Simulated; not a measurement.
# HgTe: how the settings move a single-point run

Aim: see which settings change the result for HgTe, by how much, and at what cost.

Method: reference: DFT, HSE06, plane waves, PAW.

2 further runs of the same task are left out: 2 that didn't finish.

## Step 1: The structure to begin with

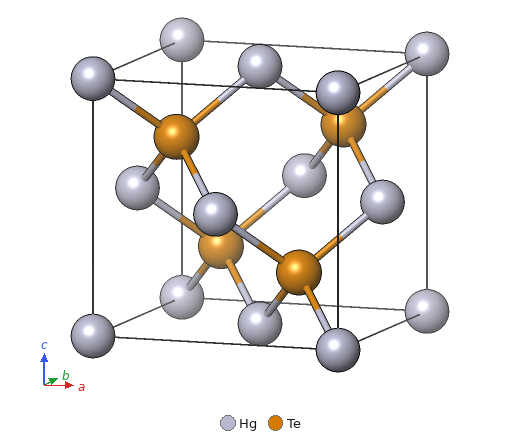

Start, viewed slightly off an axis; mercury light grey, tellurium orange. Atoms on the faces are drawn again on the opposite ones. The cell drawn here is the conventional one.

Structure file:

```
Hg Te
1.0
     0.00000    3.28916    3.28916
     3.28916    0.00000    3.28916
     3.28916    3.28916    0.00000
Hg Te
1 1
Cartesian
  0.0000 0.0000 0.0000
  1.6446 1.6446 1.6446
```

## Step 2: Reference

input.yaml

```yaml
crystal:
  lattice:
    - [0.0, 3.2891578872, 3.2891578872]
    - [3.2891578872, 0.0, 3.2891578872]
    - [3.2891578872, 3.2891578872, 0.0]
  atoms:
    - { symbol: Hg, position: [0.0, 0.0, 0.0] }
    - { symbol: Te, position: [0.25, 0.25, 0.25] }
kpoints:
  mp_grid: { grid: [4, 4, 4] }
hamiltonian:
  xc: hse06
scf:
  occupations: { method: fermi_dirac, width: 0.02 }
  n_extra_bands: 4
output:
  forces: true
  stress: true
  eigenvalues: true
```

Command:

```console
$ dft run input.yaml --threads 4 --pin off --max-ram 3686MiB --backend cpu --events-out ev --progress --plain --runs-dir out
```

Standard output (excerpt; [...] marks lines left out):

```text
Warning: output.stress: scf.convergence.dr2_threshold = 1e-7 eV (the SCF's general default) is looser than the 2e-10 eV advised for a printed stress (1e-10 eV for each atom of the cell: 2). What an SCF threshold leaves in a stress goes as its square root, and in the free energy as the [...]
Warning: output.stress: scf.exx.energy_threshold = 1e-6 eV is looser than the 2e-8 eV advised for a stress under a hybrid functional (1e-8 eV for each atom of the cell: 2). Every SCF of the exchange loop can meet its threshold on dr2 while the loop round them stops early: no threshold on [...]
Warning: RAYON_NUM_THREADS=4 ignored (pool sized by the plan → 4); use --threads N
scf.n_extra_bands = 4 over 18 filled bands (N_el = 36.0): the run solves 22 bands
[...]
Pseudopotentials: kind: paw
Pseudopotential: Hg, paw, valence charge 20, recommended cutoff 420 eV (normal), Hg.paw
Pseudopotential: Te, paw, valence charge 16, recommended cutoff 420 eV (normal), Te.paw
Functional definition: HSE06
[...]
Crystal: 2 atoms, lattice volume = 71.168 Å³
Basis set: ecut = 420 eV, 1411 PW (Γ), exchange–correlation on 64×64×64 points (8 copies of the dense FFT grid, shifted against one another)
Bands: 22, of which v1, the nominal top of the filled ones, is band 18 counted from 1 (17 counted from 0)
Symmetry: 24 space group operations
Space group: F-43m (ITA 216), of the structure as read, at distance tolerance 4.1e-5 Å
k-points: 8 of 64 (time reversal used)
[...]
SCF iter   1: F=—  HF=-20793.658914 eV  |F-HF|=—  |Δ(HF+E_count)|=         —  Δρ=1.95e-3  dr2=1.98e-3  ethr=1.77e-3  ⟨swp⟩=7.4  Hψ=740  notcnv=0
[...]
Frozen-core exchange: fock
[...]
SCF 2 stopped early in 5 iterations: F = -20801.493665 eV  dr2 = 1.82e-7
hybrid outer 1: dexx = +1.021e-2 eV, tail = 7.83e-5 eV
[...]
Frozen-core exchange: fock
[...]
SCF iter   4: F=-20801.493799 eV  HF=-20801.493799 eV  |F-HF|=3.20e-10  |Δ(HF+E_count)|=   6.69e-9  Δρ=1.88e-6  dr2=8.53e-10  ethr=4.52e-11  ⟨swp⟩=3.2  Hψ=459  notcnv=0
[...]
hybrid outer 2: dexx = +3.881e-7 eV, tail = 2.11e-8 eV, Δε = 1.11e-3 eV (about 2.86e-5 eV left of the loop's levels)
hybrid SCF converged: 2 outer / 9 inner (+7 warm-up), last move |dexx| = 3.88e-7 eV, tail = 2.11e-8 eV
Stability not checked: this state was not tested for a lower state beside it, because the functional holds exact exchange (a hybrid, or Hartree-Fock), whose exchange loop this test does not read (fock_operator; see scf.lower_state_search)
Free energy (F): -20801.493799 eV
Frozen-core exchange: fock
[...]
E sigma→0 (E₀):  -20801.493202 eV
Entropy (-TS):   -0.001194 eV (-0.597 meV/atom)
Fermi energy:    7.505253 eV
[...]
--- Forces (eV/Å), atoms counted from 1 ---
  atom   1  Hg     0.00000000    -0.00000000    -0.00000000
  atom   2  Te    -0.00000000     0.00000000    -0.00000000
[...]
--- Stress (GPa, compression-positive) ---
        0.147901      -0.000000      -0.000000
       -0.000000       0.147901       0.000000
       -0.000000       0.000000       0.147901
  P = ⅓ Tr σ = 0.1479 GPa (1.479 kbar)
--- Band table (eV; the first three rows and the last of 8) ---
  k-point 0: bands = ["-112.0044", "-59.1982", "-59.1982", "-59.1982", "-31.3928", "-31.3928", "-31.3928", "-31.3842", "-31.3842", "-5.1686", "-0.7140", "-0.7140", "-0.7140", "-0.2422", "-0.2422", "7.3131", "7.4914", "7.4914", "7.4914", "12.5656", "12.5656", "12.5656"]
[...]
```

It took 17 s on 4 threads of Arm Neoverse N1, shared host; peak memory 0.99 GiB.

## Step 3: Changed: q_mesh [1, 1, 1]

input.yaml: that of step 2 with these lines changed.

```diff
@@ -15,2 +15,3 @@
   n_extra_bands: 4
+  exx: { q_mesh: [1, 1, 1] }
 output:
```

Command:

```console
$ dft run input.yaml --threads 4 --pin off --max-ram 3686MiB --backend cpu --events-out ev --progress --plain --runs-dir out
```

Standard output (excerpt; [...] marks lines left out):

```text
Warning: scf.exx.q_mesh [1, 1, 1] is not taken up, since a mesh coarser than the k-mesh can give wrong forces and states. The exchange is summed over the k-mesh [4, 4, 4], as with the key left out
Warning: output.stress: scf.convergence.dr2_threshold = 1e-7 eV (the SCF's general default) is looser than the 2e-10 eV advised for a printed stress (1e-10 eV for each atom of the cell: 2). What an SCF threshold leaves in a stress goes as its square root, and in the free energy as the [...]
Warning: output.stress: scf.exx.energy_threshold = 1e-6 eV is looser than the 2e-8 eV advised for a stress under a hybrid functional (1e-8 eV for each atom of the cell: 2). Every SCF of the exchange loop can meet its threshold on dr2 while the loop round them stops early: no threshold on [...]
Warning: RAYON_NUM_THREADS=4 ignored (pool sized by the plan → 4); use --threads N
scf.n_extra_bands = 4 over 18 filled bands (N_el = 36.0): the run solves 22 bands
[...]
[... 4 set-up lines as earlier in the session ...]
[...]
Crystal: 2 atoms, lattice volume = 71.168 Å³
[...]
Frozen-core exchange: fock
[...]
SCF 2 stopped early in 5 iterations: F = -20801.493665 eV  dr2 = 1.82e-7
hybrid outer 1: dexx = +1.021e-2 eV, tail = 7.83e-5 eV
[...]
Frozen-core exchange: fock
[...]
SCF iter   4: F=-20801.493799 eV  HF=-20801.493799 eV  |F-HF|=3.20e-10  |Δ(HF+E_count)|=   6.69e-9  Δρ=1.88e-6  dr2=8.53e-10  ethr=4.52e-11  ⟨swp⟩=3.2  Hψ=459  notcnv=0
[...]
hybrid outer 2: dexx = +3.881e-7 eV, tail = 2.11e-8 eV, Δε = 1.11e-3 eV (about 2.86e-5 eV left of the loop's levels)
hybrid SCF converged: 2 outer / 9 inner (+7 warm-up), last move |dexx| = 3.88e-7 eV, tail = 2.11e-8 eV
Stability not checked: this state was not tested for a lower state beside it, because the functional holds exact exchange (a hybrid, or Hartree-Fock), whose exchange loop this test does not read (fock_operator; see scf.lower_state_search)
Free energy (F): -20801.493799 eV
Frozen-core exchange: fock
[...]
E sigma→0 (E₀):  -20801.493202 eV
Entropy (-TS):   -0.001194 eV (-0.597 meV/atom)
Fermi energy:    7.505253 eV
[...]
--- Forces (eV/Å), atoms counted from 1 ---
  atom   1  Hg     0.00000000    -0.00000000    -0.00000000
  atom   2  Te    -0.00000000     0.00000000    -0.00000000
[...]
--- Stress (GPa, compression-positive) ---
        0.147901      -0.000000      -0.000000
       -0.000000       0.147901       0.000000
       -0.000000       0.000000       0.147901
  P = ⅓ Tr σ = 0.1479 GPa (1.479 kbar)
--- Band table (eV; the first three rows and the last of 8) ---
[... band rows left out ...]
[...]
```

Run time: 17 s. Hardware: 4 threads of Arm Neoverse N1, shared host; peak memory 0.99 GiB.

The log says that the typed q mesh is not taken up, so this run repeats the reference.

## Step 4: A run with other settings

input.yaml: that of step 2 with these lines changed.

```diff
@@ -14,3 +14,3 @@
   occupations: { method: fermi_dirac, width: 0.02 }
-  n_extra_bands: 4
+  n_extra_bands: 0
 output:
```

Command:

```console
$ dft run input.yaml --threads 4 --pin off --max-ram 3686MiB --backend cpu --events-out ev --progress --plain --runs-dir out
```

Standard output:

```text
Error: inconsistent input (scf.n_extra_bands, scf.occupations.method): n_bands = 18 leaves no empty band above the 18 bands per channel that the deck's 36 electrons occupy, and the occupations search for the Fermi level (a smearing at a finite width, or tetrahedra): a level found among occupied bands alone can fill a metal as an insulator; raise scf.n_extra_bands until at least 19 bands are solved (omitted, it auto-derives to 22) (see scf.n_extra_bands in the input reference)
```

Run time: 2.1 s. Hardware: 4 threads of Arm Neoverse N1, shared host; peak memory 0.19 GiB.

## Step 5: Diagnosis

The program refused the input before any cycle. It says: «inconsistent input (scf.n_extra_bands, scf.occupations.method): n_bands = 18 leaves no empty band above the 18 bands per channel that the deck's 36 electrons occupy ...»

In the input, scf.n_extra_bands is 0. There are no spare bands for the search of the Fermi level.

The cure: set scf.n_extra_bands to 4.

## Step 6: All runs together

| run | ending | energy change | pressure (GPa) | gap (eV) | force (eV/Å) | cycles | time |
| --- | --- | --- | --- | --- | --- | --- | --- |
| reference | converged | - | 0.1 | 0.00 | 0.00 | 16 | 17 s |
| 1: q_mesh [1, 1, 1] | converged | - | 0.1 | 0.00 | 0.00 | 16 | 17 s |
| 2: n_extra_bands 0 | refused | - | - | - | - | - | 2.1 s |

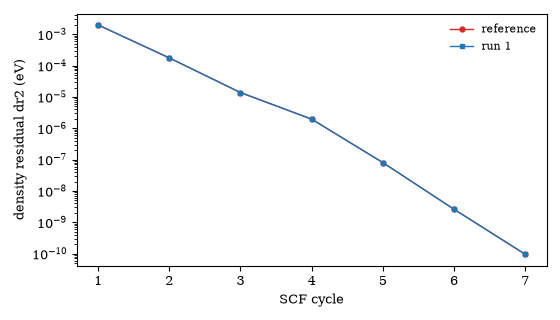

Residual by cycle in the longest SCF loop of each run; runs are numbered as in the table.

1 of the 2 altered inputs did not end normally.
